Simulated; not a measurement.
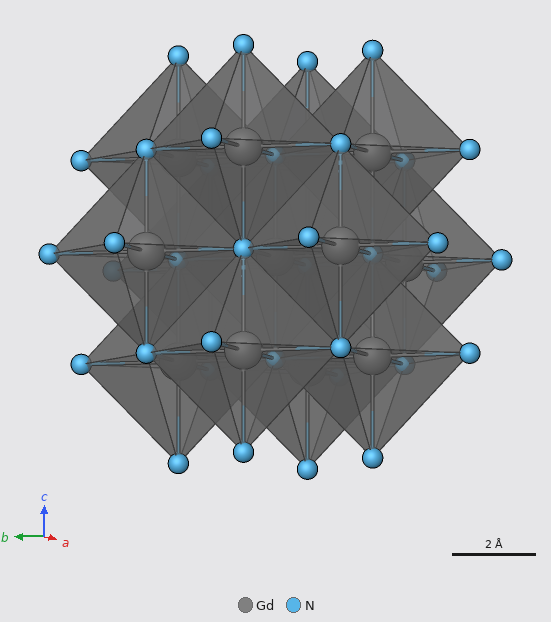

*The structure as given in the input (polyhedral view of the cell 4 times as large as that of the calculation, set on its symmetry axes, seen at an oblique angle; polyhedra are completed across the faces of the cell).*

GdN: single-point calculation

The run: single-point calculation of GdN (Fm-3m, 2 atoms in the cell). Method and program: DFT, PBE, plane waves, PAW.

The structure was built on a prototype by a generator; it need not be a known phase. The run did not end well.

### Input file
```yaml
crystal:
  lattice:
    - [0.0, 2.4922023111, 2.4922023111]
    - [2.4922023111, 0.0, 2.4922023111]
    - [2.4922023111, 2.4922023111, 0.0]
  atoms:
    - { symbol: Gd, position: [0.5, 0.5, 0.5], spin: 7.55 }
    - { symbol: "N", position: [0.0, 0.0, 0.0] }
basis:
  ecutwfc: 420
kpoints:
  mp_grid: { grid: [14, 14, 14] }
hamiltonian:
  xc: pbe
scf:
  occupations: { method: gaussian, width: 0.1 }
  lower_state_search: full
output:
  forces: true
  eigenvalues: true
  stress: true
magnetization:
  spin_polarized: true
```

Run on 4 threads of Arm Neoverse V1, 24 GiB of memory available, shared host.

Launched with:
```bash
dft run input.yaml --threads 4 --pin off --max-ram 10240MiB --backend cpu --events-out ev --progress --plain --runs-dir out
```

### What the program printed
```
the run goes by scf.lower_state_search full: where its kind and settings allow, a search for a lower-energy state can add stability tests and further SCF calculations, which can take many times as long as the SCF (see the manual's entry of the key); standard usually adds fewer, off none
Engine: dft, aarch64-unknown-linux-gnu
Pseudopotentials: kind: paw
Pseudopotential: Gd, paw, valence charge 18, recommended cutoff 420 eV (normal), Gd.paw
Pseudopotential: N, paw, valence charge 5, recommended cutoff 420 eV (normal), N.paw
Functional definition: PBE
  parameter kappa = 0.804
  parameter beta = 0.06672455060314922
  exchange = pbe_x(kappa = kappa, mu = beta*pi^2/3)
  correlation = pbe_c(beta = beta)
Crystal: 2 atoms, lattice volume = 30.958 Å³
Basis set: ecut = 420 eV, 609 PW (Γ), exchange–correlation on 48×48×48 points (8 copies of the dense FFT grid, shifted against one another)
Bands: 20, of which v1, the nominal top of the filled ones, is band 12 counted from 1 (11 counted from 0)
Symmetry: 48 space group operations
Space group: Fm-3m (ITA 225), of the structure as read, at distance tolerance 3.1e-5 Å
Magnetic group: BNS 225.116 (UNI 1618), of the structure as read, at distance tolerance 3.1e-5 Å
k-points: 104 of 2744
Non-local potential: Gd, projectors of the file, l = 0: 3, l = 1: 2, l = 2: 2, l = 3: 3
Non-local potential: N, projectors of the file, l = 0: 2, l = 1: 2, l = 2: 1
PAW form: soft (Blöchl's): semilocal exchange-correlation on the pseudo side does not see the compensation charge
PAW one-centre angular grid: Gd, 590 points (default); XC on 64 Gauss nodes
PAW one-centre angular grid: N, 110 points (default); XC on 64 Gauss nodes
Initial density: superposition of atomic densities (chi_scale 0.1, normalization cell, long waves kept (reshape's long-wave potential 0.00 eV rms))
Starting moments: Σ|m| = 7.55 μB on 1 of 2 sites
Initial wavefunctions: pseudopotential atomic-orbital guess
Functional: x = pbe(κ = 0.804, μ = 0.2195149727645171), c = pbe(β = 0.06672455060314922)
iter 1 solved again at ethr=2.42e-3 eV; its pass at ethr=3.10e-3 eV (dr2=5.57e-1 eV) is discarded
SCF iter   1: F=—  HF=-9718.957417 eV  |F-HF|=—  |Δ(HF+E_count)|=         —  Δρ=4.27e-2 (↑2.80e-2 ↓4.27e-2)  dr2=5.56e-1  dr2_m=2.25e-1  M=7.000 μB ∫|m|=7.052 μB  β_m=0.30  ethr=2.42e-3  ⟨swp⟩=1.0  Hψ=22432  notcnv=0
Mixer restart at iter 1: flushing history
preconditioner: auto → none  [insulator: Δε(μ)=0.106 eV  Ē_g=12.909 eV  σ=0.100 eV  W_gap=0.54  n_scr=14 (ndim 8)  ℏωp=30.6 eV  f_vac=0.000  D(μ)=0.04/eV (n_scr^D=0)  ε∞_Penn≈6.6]
SCF iter   2: F=—  HF=-9719.075733 eV  |F-HF|=—  |Δ(HF+E_count)|=   1.18e-1  Δρ=3.04e-2 (↑2.26e-2 ↓3.04e-2)  dr2=1.51e-1  dr2_m=1.22e-1  M=7.000 μB ∫|m|=7.084 μB  β_m=0.48  ethr=2.42e-3  ⟨swp⟩=2.1  Hψ=6481  notcnv=0
preconditioner: auto → Kerker (q_TF=auto, 2.596 Å⁻¹)  [metal: Δε(μ)=0.033 eV  Ē_g=12.865 eV  σ=0.100 eV  W_gap=0.18  n_scr=14 (ndim 8)  ℏωp=30.6 eV  f_vac=0.000  D(μ)=0.06/eV (n_scr^D=0)]
spin=Collinear: Kerker preconditioning applied to the charge; magnetization (m = ρ↑ − ρ↓) channel mixes plain (no charge-response kernel on spin).
SCF iter   3: F=—  HF=-9719.217320 eV  |F-HF|=—  |Δ(HF+E_count)|=   1.42e-1  Δρ=1.84e-2 (↑7.93e-3 ↓1.84e-2)  dr2=5.61e-2  dr2_m=3.57e-2  M=7.000 μB ∫|m|=7.114 μB  β_m=0.64  ethr=6.57e-4  ⟨swp⟩=2.5  Hψ=7412  notcnv=0  defer=87
SCF iter   4: F=—  HF=-9719.347130 eV  |F-HF|=—  |Δ(HF+E_count)|=   1.30e-1  Δρ=3.44e-3 (↑2.02e-3 ↓3.44e-3)  dr2=2.11e-3  dr2_m=1.63e-3  M=7.000 μB ∫|m|=7.162 μB  β_m=0.67  ethr=2.44e-4  ⟨swp⟩=2.6  Hψ=8260  notcnv=0  defer=97
SCF iter   5: F=—  HF=-9719.349975 eV  |F-HF|=—  |Δ(HF+E_count)|=         —  Δρ=2.34e-3 (↑1.81e-3 ↓2.34e-3)  dr2=4.72e-3  dr2_m=1.47e-4  M=7.000 μB ∫|m|=7.180 μB  β_m=0.67  ethr=9.20e-6  ⟨swp⟩=2.0  Hψ=8224  notcnv=0  defer=96
Mixer restart at iter 5: flushing history
SCF iter   6: F=—  HF=-9719.350937 eV  |F-HF|=—  |Δ(HF+E_count)|=   9.62e-4  Δρ=1.14e-3 (↑1.14e-3 ↓9.21e-4)  dr2=1.32e-3  dr2_m=7.62e-5  M=7.000 μB ∫|m|=7.188 μB  β_m=0.76  ethr=9.20e-6  ⟨swp⟩=2.0  Hψ=7315  notcnv=0  defer=96
SCF iter   7: F=—  HF=-9719.352018 eV  |F-HF|=—  |Δ(HF+E_count)|=   1.08e-3  Δρ=8.06e-4 (↑8.06e-4 ↓5.90e-4)  dr2=6.90e-4  dr2_m=2.22e-5  M=7.000 μB ∫|m|=7.192 μB  β_m=0.88  ethr=5.76e-6  ⟨swp⟩=2.0  Hψ=6122  notcnv=0  defer=96
SCF iter   8: F=—  HF=-9719.352166 eV  |F-HF|=—  |Δ(HF+E_count)|=   1.48e-4  Δρ=4.02e-4 (↑4.02e-4 ↓3.80e-4)  dr2=1.05e-4  dr2_m=3.61e-6  M=7.000 μB ∫|m|=7.194 μB  β_m=0.82  ethr=3.00e-6  ⟨swp⟩=2.0  Hψ=6555  notcnv=0  defer=96
SCF iter   9: F=—  HF=-9719.352139 eV  |F-HF|=—  |Δ(HF+E_count)|=   2.72e-5  Δρ=1.39e-4 (↑1.39e-4 ↓1.31e-4)  dr2=1.53e-5  dr2_m=4.64e-8  M=7.000 μB ∫|m|=7.195 μB  β_m=0.91  ethr=4.57e-7  ⟨swp⟩=2.1  Hψ=5388  notcnv=0  defer=96
SCF iter  10: F=—  HF=-9719.352139 eV  |F-HF|=—  |Δ(HF+E_count)|=   3.55e-7  Δρ=4.19e-5 (↑4.19e-5 ↓3.39e-5)  dr2=1.51e-6  dr2_m=1.90e-8  M=7.000 μB ∫|m|=7.194 μB  β_m=0.95  ethr=6.65e-8  ⟨swp⟩=2.2  Hψ=5465  notcnv=0  defer=96
SCF iter  11: F=—  HF=-9719.352140 eV  |F-HF|=—  |Δ(HF+E_count)|=   1.18e-6  Δρ=1.07e-5 (↑1.07e-5 ↓5.63e-6)  dr2=7.02e-8  dr2_m=4.84e-9  M=7.000 μB ∫|m|=7.194 μB  β_m=0.98  ethr=6.57e-9  ⟨swp⟩=2.6  Hψ=5928  notcnv=0  defer=96
SCF iter  12: F=-9719.352140 eV  HF=-9719.352140 eV  |F-HF|=1.03e-8  |Δ(HF+E_count)|=   4.58e-8  Δρ=3.91e-6 (↑2.02e-6 ↓3.91e-6)  dr2=1.35e-8  dr2_m=3.13e-10  M=7.000 μB ∫|m|=7.194 μB  ethr=3.05e-10  ⟨swp⟩=5.1  Hψ=15978  notcnv=0
SCF 1 converged in 12 iterations: F = -9719.352140 eV  dr2 = 1.35e-8
  greatest PAW one-centre occupation: 0.999 electrons in one spin orbital (limit 2), on the Gd atom at site 0 (counted from 0), in its partial waves of l = 0
Symmetry: 1 space group operations
k-points: 1376 of 2744 (time reversal used)
Initial density: read from a saved state, or passed on in memory by an earlier SCF of this step, an earlier step, the calling program or the single point that the run made first
Starting moments: Σ|m| = 7.55 μB on 1 of 2 sites; this step starts from the density that it was given
iter 1 solved again at ethr=5.80e-8 eV; its pass at ethr=3.10e-3 eV (dr2=1.33e-5 eV) is discarded
SCF iter   1: F=—  HF=-9719.352140 eV  |F-HF|=—  |Δ(HF+E_count)|=         —  Δρ=2.49e-6 (↑1.04e-6 ↓2.49e-6)  dr2=4.06e-9  dr2_m=1.83e-10  M=7.000 μB ∫|m|=7.194 μB  β_m=0.65  ethr=5.80e-8  ⟨swp⟩=3.1  Hψ=395592  notcnv=0
preconditioner: auto → Kerker (q_TF=auto, 2.596 Å⁻¹)  [metal: Δε(μ)=0.076 eV  Ē_g=12.996 eV  σ=0.100 eV  W_gap=0.41  n_scr=14 (ndim 8)  ℏωp=30.6 eV  f_vac=0.000  D(μ)=0.06/eV (n_scr^D=0)]
spin=Collinear: Kerker preconditioning applied to the charge; magnetization (m = ρ↑ − ρ↓) channel mixes plain (no charge-response kernel on spin).
SCF iter   2: F=-9719.352140 eV  HF=-9719.352140 eV  |F-HF|=1.31e-9  |Δ(HF+E_count)|=   1.76e-9  Δρ=1.73e-6 (↑8.12e-7 ↓1.73e-6)  dr2=2.02e-9  dr2_m=1.15e-10  M=7.000 μB ∫|m|=7.194 μB  ethr=1.76e-11  ⟨swp⟩=1.6  Hψ=168514  notcnv=0
SCF 2 converged in 2 iterations: F = -9719.352140 eV  dr2 = 2.02e-9
the search or the solves at the SCF's close seem to have found levels that the self-consistency loop had missed (the run counts 1). By its estimate they hold under 1e-12 electrons; where the run keeps them, the occupations were computed again with them
SCF converged after 12 iterations
Magnetization: 7.0000 μB (15.0000 up, 8.0000 down)
Absolute magnetization: 7.1943 μB (∫|ρ↑−ρ↓|, with the PAW one-centre terms)
Spin contamination: 0.0248 ħ² per cell (⟨S²⟩ above its minimum at these occupations)
Per-site moments (μB) at R_I (Å): [(6.864602359591814, 1.02803345332875), (-0.09472027850059726, 1.02803345332875)]
Free energy (F): -9719.352140 eV
Harris-Foulkes:  -9719.352140 eV  (|F-HF|=1.03e-8)
Internal energy: -9719.351825 eV  (E = F + TS)
E sigma→0 (E₀):  -9719.351983 eV
Entropy (-TS):   -0.000315 eV (-0.158 meV/atom)
Fermi energy:    14.611243 eV
--- Per-component energies (eV) ---
  E_band       = 70.865319
  E_kinetic    = 535.716372
  E_local      = -1899.254259  (includes V_loc(G=0)·N_el)
  E_nonlocal   = 331.396081
  E_hartree    = 778.209136
  E_xc         = -295.936450
  E_vxc        = -332.650093  (∫ρ·V_xc dr)
  E_paw        = -6574.826502  (= ΣΔE_a)
  E_vpaw       = -120.759457  (= ΣTr[D̂ρ^β])
  E_aug_tail   = 0.000092  (compensation charges beyond the density's cutoff)
  E_ewald      = -2594.656295
  E_smearing   = -0.000315  (= −TS)
  E_closure    = 0.000000  (closes the sum)
  Σ components = -9719.352140   (vs F -9719.352140, Δ=0.00e0)
--- Forces (eV/Å), atoms counted from 1 ---
  atom   1  Gd     0.00000000    -0.00000000     0.00000000
  atom   2  N     -0.00000000     0.00000000     0.00000000
  max |Σ_I F_I| component: 7.08e-29 eV/Å
--- Stress (GPa, compression-positive) ---
       -0.048666      -0.000000       0.000000
        0.000000      -0.048666       0.000000
       -0.000000       0.000000      -0.048666
  P = ⅓ Tr σ = -0.0487 GPa (-0.487 kbar)
--- Band table (eV; the first three rows and the last of 208) ---
  k-point 0 ↑: bands = ["-29.1866", "-6.2265", "-6.2265", "-6.2265", "1.4730", "11.0197", "11.0197", "11.0197", "11.2014", "11.4427", "11.4427", "11.4427", "14.7991", "14.7991", "14.7991", "17.0118", "17.0118", "17.0118", "17.7649", "19.1403"]
  k-point 1 ↑: bands = ["-29.1820", "-6.2937", "-6.2312", "-6.2312", "1.5645", "11.0032", "11.0263", "11.0263", "11.2057", "11.4342", "11.4342", "11.4430", "14.4026", "14.5671", "14.5671", "17.1029", "17.1578", "17.1578", "18.1215", "19.4405"]
  k-point 2 ↑: bands = ["-29.1693", "-6.4749", "-6.2442", "-6.2442", "1.8152", "10.9531", "11.0470", "11.0470", "11.2181", "11.4116", "11.4116", "11.4438", "13.5992", "14.0402", "14.0402", "17.2721", "17.5452", "17.5452", "18.9460", "20.2027"]
  k-point 103 ↓: bands = ["-25.9973", "-4.7958", "-4.6459", "-4.5263", "2.3550", "12.1566", "13.1990", "13.2184", "16.1879", "16.3730", "16.5428", "16.5586", "16.6285", "16.6616", "16.7724", "18.4122", "19.6798", "22.2753", "23.4416", "24.1522"]
Error: SIGTERM received: cancelled ahead of the end of the searches for a lower state and the checks behind the self-consistent cycle: the result that stood is reported, with what was made of it, and may lie above the state on which the run would have ended. A resume of [file] goes on from the state saved last, or from a result that was left at `state.next`, and makes the searches and checks that nothing else bars: give the resume the same folder of runs
Name the folder of runs with --runs-dir
```

### Outcome

| quantity | value |
| --- | --- |
| outcome | stopped at the time limit |
| space group (tolerance 0.01 Å) | Fm-3m (225) |
| electrons treated | 23 |
| free energy | −9719.3521 eV |
| Fermi energy | 14.611 eV |
| net moment of the cell | 7.00 μB |
| integrated absolute moment | 7.19 μB |
| pressure | −0.05 GPa |
| largest force (length of the vector) | under 0.001 eV/Å |
| wall time | 55 s (CPU time 3.4 min) |
| peak memory | 2.3 GiB |

### Diagnosis

Settings chosen away from the usual ones: scf.lower_state_search set to full. The run was cut off by its time limit, so the output is incomplete. The program warns: the search outside the symmetry group is no proof of a minimum; the state was not tested for a lower one.
